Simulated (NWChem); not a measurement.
Run report: TiO2, energy and gradient calculation

TiO2, SMILES [O]=[Ti]=[O], computed with PBE/aug-cc-pVDZ, RKS (NWChem 7.3.0).

The run did not end well. The geometry comes from this level: PBE0-D4/def2-TZVP.

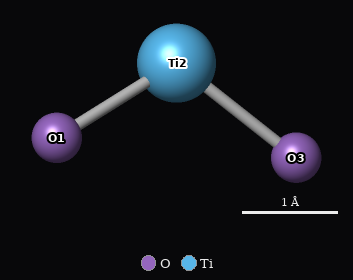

The structure (ball-and-stick view, seen at a tilt; atoms are numbered from 1 in the order of the input). Sticks mark near contacts. Bond lengths as drawn: O–Ti 1.63 Å.

### Input
```
start a
title "O2Ti gradient"
memory stack 880 mb heap 220 mb global 1100 mb
geometry units angstrom noautosym nocenter noautoz
  load format xyz a.xyz
end
basis spherical bse
  * library aug-cc-pVDZ
end
dft
  xc xpbe96 cpbe96
  grid fine
  convergence energy 1e-08
  iterations 100
  mulliken
end
task dft gradient
```

### File a.xyz
```
3
O2Ti gradient
O      0.921000     0.928800     0.444600
Ti     0.135000    -0.492000     0.331600
O     -1.056100    -0.436800    -0.776200
```

Launch command:
```bash
nwchem a.nw > a.out
```

### What the program printed
```
Northwest Computational Chemistry Package (NWChem) 7.3.0
             --------------------------------------------------------

           Job information
           ---------------

    nwchem branch   = 7.3.0
    use scalapack   = T
    input           = a.nw
    prefix          = a.
    data base       = ./a.db
    status          = startup
    nproc           =        1

           Memory information
           ------------------

    heap     =     28835836 doubles =      220.0 Mbytes
    stack    =    115343361 doubles =      880.0 Mbytes
    global   =    144179200 doubles =     1100.0 Mbytes (distinct from heap & stack)
    total    =    288358397 doubles =     2200.0 Mbytes
    verify   = yes
    hardfail = no

           Directory information
           ---------------------

  0 permanent = .
  0 scratch   = .

                                NWChem Input Module
                                -------------------

                                   O2Ti gradient
                                   -------------

 Scaling coordinates for geometry "geometry" by  1.889725989
 (inverse scale =  0.529177249)

                             Geometry "geometry" -> ""
                             -------------------------

 Output coordinates in angstroms (scale by  1.889725989 to convert to a.u.)

  No.       Tag          Charge          X              Y              Z
 ---- ---------------- ---------- -------------- -------------- --------------
    1 O                    8.0000     0.92100000     0.92880000     0.44460000
    2 Ti                  22.0000     0.13500000    -0.49200000     0.33160000
    3 O                    8.0000    -1.05610000    -0.43680000    -0.77620000

      Atomic Mass
      -----------

      O                 15.994910
      Ti                45.948000

 Effective nuclear repulsion energy (a.u.)     127.0099282098

            Nuclear Dipole moment (a.u.)
            ----------------------------
        X                 Y               Z
 ---------------- ---------------- ----------------
     3.5700703376   -13.0164326093     8.7728639294

            XYZ format geometry
            -------------------
     3
 geometry
 O                     0.92100000     0.92880000     0.44460000
 Ti                    0.13500000    -0.49200000     0.33160000
 O                    -1.05610000    -0.43680000    -0.77620000

 ==============================================================================
                                internuclear distances
 ------------------------------------------------------------------------------
       center one      |      center two      | atomic units |  angstroms
 ------------------------------------------------------------------------------
    2 Ti               |   1 O                |     3.07581  |     1.62765
    3 O                |   2 Ti               |     3.07566  |     1.62757
 ------------------------------------------------------------------------------
                         number of included internuclear distances:          2
 ==============================================================================

 ==============================================================================
                                 internuclear angles
 ------------------------------------------------------------------------------
        center 1       |       center 2       |       center 3       |  degrees
 ------------------------------------------------------------------------------
    1 O                |   2 Ti               |   3 O                |   111.78
 ------------------------------------------------------------------------------
                            number of included internuclear angles:          1
 ==============================================================================

 Summary of "ao basis" -> "" (spherical)
 ------------------------------------------------------------------------------
       Tag                 Description            Shells   Functions and Types
 ---------------- ------------------------------  ------  ---------------------
 *                        aug-cc-pVDZ                 on all atoms

  pbe96 is a nonlocal functional; adding pw91lda local functional.

                                 NWChem DFT Module
                                 -----------------

                                   O2Ti gradient

                      Basis "ao basis" -> "ao basis" (spherical)
                      -----
  [basis functions not shown]

 Summary of "ao basis" -> "ao basis" (spherical)
 ------------------------------------------------------------------------------
       Tag                 Description            Shells   Functions and Types
 ---------------- ------------------------------  ------  ---------------------
 O                        aug-cc-pVDZ                9       23   4s3p2d
 Ti                       aug-cc-pVDZ               19       59   7s6p4d2f

 Summary of "ao basis" -> "ao basis" (spherical)
 ------------------------------------------------------------------------------
       Tag                 Description            Shells   Functions and Types
 ---------------- ------------------------------  ------  ---------------------
 O                        aug-cc-pVDZ                9       23   4s3p2d
 Ti                       aug-cc-pVDZ               19       59   7s6p4d2f

  Caching 1-el integrals
  itol2e modified to match energy
  convergence criterion.
  tol_rho modified to match energy
  convergence criterion.

            General Information
            -------------------
          SCF calculation type: DFT
          Wavefunction type:  closed shell.
          No. of atoms     :     3
          No. of electrons :    38
           Alpha electrons :    19
            Beta electrons :    19
          Charge           :     0
          Spin multiplicity:     1
          Use of symmetry is: off; symmetry adaption is: off
          Maximum number of iterations: 100
          AO basis - number of functions:   105
                     number of shells:    37
          Convergence on energy requested:  1.00D-08
          Convergence on density requested:  1.00D-05
          Convergence on gradient requested:  5.00D-04

              XC Information
              --------------
          PerdewBurkeErnzerhof Exchange Functional  1.000
            Perdew 1991 LDA Correlation Functional  1.000 local
           PerdewBurkeErnz. Correlation Functional  1.000 non-local

             Grid Information
             ----------------
          Grid used for XC integration:  fine
          Radial quadrature: Mura-Knowles
          Angular quadrature: Lebedev.
          Tag              B.-S. Rad. Rad. Pts. Rad. Cut. Ang. Pts.
          ---              ---------- --------- --------- ---------
          O                   0.60       70          12.0       590
          Ti                  1.40      140          16.0       974
          Grid pruning is: on
          Number of quadrature shells:   280
          Spatial weights used:  Erf1

          Convergence Information
          -----------------------
          Convergence aids based upon iterative change in
          total energy or number of iterations.
          Levelshifting, if invoked, occurs when the
          HOMO/LUMO gap drops below (HL_TOL):  1.00D-02
          DIIS, if invoked, will attempt to extrapolate
          using up to (NFOCK): 10 stored Fock matrices.

                    Damping( 0%)  Levelshifting(0.5)       DIIS
                  --------------- ------------------- ---------------
          dE  on:    start            ASAP                start
          dE off:    2 iters        100 iters           100 iters

      Screening Tolerance Information
      -------------------------------
          Density screening/tol_rho:  1.00D-11
          AO Gaussian exp screening on grid/accAOfunc:  18
          CD Gaussian exp screening on grid/accCDfunc:  20
          XC Gaussian exp screening on grid/accXCfunc:  20
          Schwarz screening/accCoul:  1.00D-09

      Superposition of Atomic Density Guess
      -------------------------------------

 Sum of atomic energies:        -997.91456035

      Non-variational initial energy
      ------------------------------

 Total energy =    -997.587722
 1-e energy   =   -1620.787609
 2-e energy   =     496.189958
 HOMO         =      -0.470643
 LUMO         =      -0.138197

   Time after variat. SCF:     62.0

     ---------------------------------------------
      Total Density - Mulliken Population Analysis
     ---------------------------------------------

    Atom       Charge   Shell Charges
 -----------   ------   -------------------------------------------------------
    1 O    8     9.50   2.00  0.92  1.00  0.07  3.36  2.05  0.09  0.01  0.01
    2 Ti  22    18.99   2.00  2.00  2.02  0.02  0.15 -0.01  0.00  6.00  5.99 -0.24  0.25 -0.00  0.00  0.79 -0.01 -0.02  0.00  0.09 -0.03
    3 O    8     9.50   2.00  0.92  1.00  0.07  3.36  2.05  0.09  0.01  0.01
   Time prior to 1st pass:     62.0

 Grid_pts file          = ./a.gridpts.0
 Record size in doubles =  12289        No. of grid_pts per rec  =   3070
 Max. records in memory =     99        Max. recs in file   = *********

           Memory utilization after 1st SCF pass:
           Heap Space remaining (MW):        0.00                 250
          Stack Space remaining (MW):      115.34           115342692

   convergence    iter        energy       DeltaE   RMS-Dens  Diis-err    time
 ---------------- ----- ----------------- --------- --------- ---------  ------
 d= 0,ls=0.0,diis     1   -998.7726017401 -1.13D+03  5.52D-01  6.09D+00   126.4
 d= 0,ls=0.0,diis     2   -973.3153792609  2.55D+01  5.15D-01  1.72D+02   193.1
 d= 0,ls=0.0,diis     3   -991.2677750407 -1.80D+01  6.85D-02  9.12D+01   261.5
```

### Outcome

- outcome: stopped at the time limit
- basis functions: 105
- hardware: 1 thread of Intel Xeon @ 2.50GHz (Skylake/Cascade Lake), 16 GiB of memory available, shared host
- wall time: 5 min
- peak memory: 0.16 GiB

### Diagnosis

The run was cut off by its time limit, so the output is incomplete.
